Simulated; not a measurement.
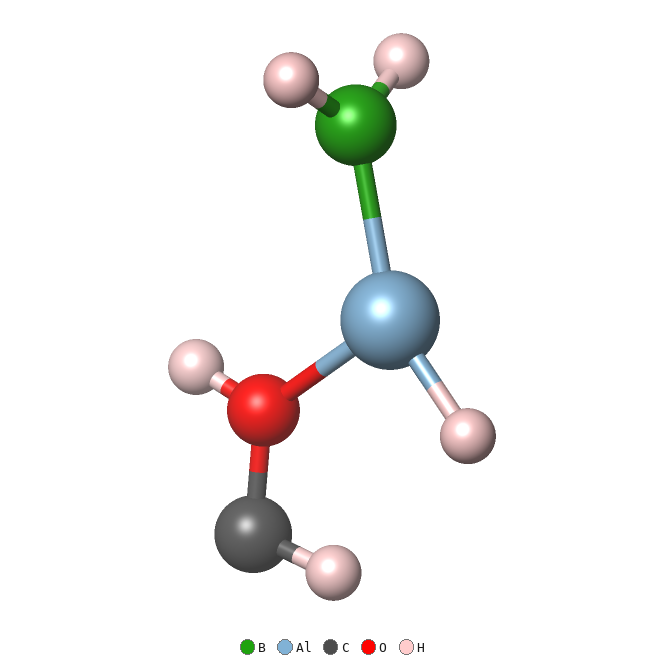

Charge +1, singlet. The computed structure is the end point of a PBE0-D4/def2-TZVP optimisation. No frequency run is at hand to confirm it as a minimum. Properties computed with RKS PBE0-D4/def2-TZVPP.

Computed properties:

The species is CH₅AlBO⁺.
- HOMO energy (Kohn–Sham orbital): −12.41 eV
- LUMO energy (Kohn–Sham orbital): −7.75 eV
- HOMO–LUMO gap: 4.66 eV
- dispersion correction: −9.5 kJ/mol

The PBE0-D4/def2-TZVPP run behind this (9 atoms in its input) took 4.5 s on 2 threads of Intel Xeon Platinum 8259CL. The host was shared with other jobs. The program was a development build.
